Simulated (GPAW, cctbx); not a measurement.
# Structure factors of BaLiF₃ by PBE, LDA and revPBE

BaLiF₃ in the cubic space group Pm3̄m; a = 4.030 Å. The same cell was run with PBE, LDA and revPBE in GPAW, and the bars show how far three structure factors of the conventional cell lie from those by PBE. The cell and the atoms were relaxed with PBE first. Core electrons are frozen as in free atoms.

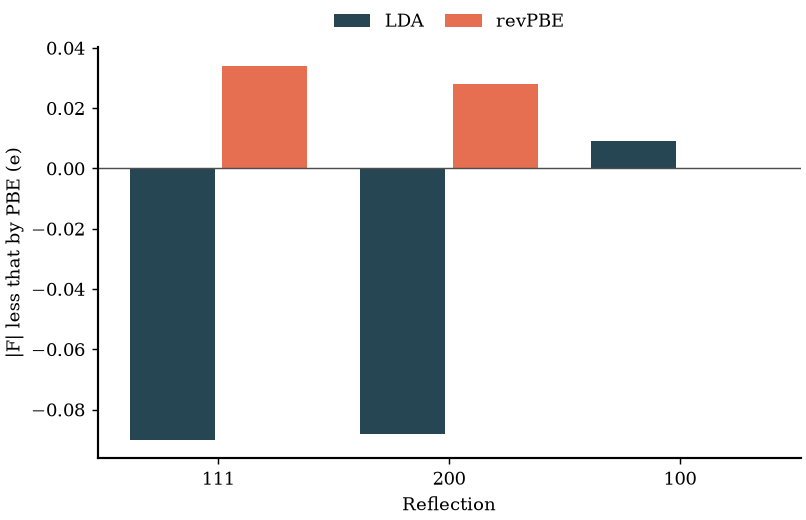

| functional | F(111) (e) | F(200) (e) | F(100) (e) |
| --- | --- | --- | --- |
| PBE | 61.824 | 61.166 | 39.307 |
| LDA | 61.734 | 61.078 | 39.316 |
| revPBE | 61.858 | 61.194 | 39.307 |

The largest difference is −0.090 e, by LDA on 111. For comparison, bonding itself changes |F| of 111 by 0.658 e with PBE, so the choice of functional is a small correction to it. The run says nothing on whether this crystal structure is the stable one.

Unless a measurement is named, the values are calculated.

Wall times of the underlying runs (BaLiF3), on shared hosts:

| program | run | level | atoms | k-mesh | cutoff | hardware | runs | wall time |
| --- | --- | --- | --- | --- | --- | --- | --- | --- |
| GPAW | SCF and density | PBE | 5 | 5×5×5 | 550 eV | 4 MPI ranks of Intel Xeon Platinum 8559C (Emerald Rapids) | 1 | 6.1 s |
| cctbx | structure factors | – | – | – | – | 1 thread of Intel Xeon Platinum 8559C (Emerald Rapids) | 2 | 0.19 to 0.2 s each |
| GPAW | SCF and density | LDA | 5 | 5×5×5 | 550 eV | 4 MPI ranks of Intel Xeon Platinum 8559C (Emerald Rapids) | 1 | 5.8 s |
| GPAW | SCF and density | revPBE | 5 | 5×5×5 | 550 eV | 4 MPI ranks of Intel Xeon Platinum 8559C (Emerald Rapids) | 1 | 6 s |

Each time is that of one step. Some steps read the files of earlier runs, which need not all be listed here.
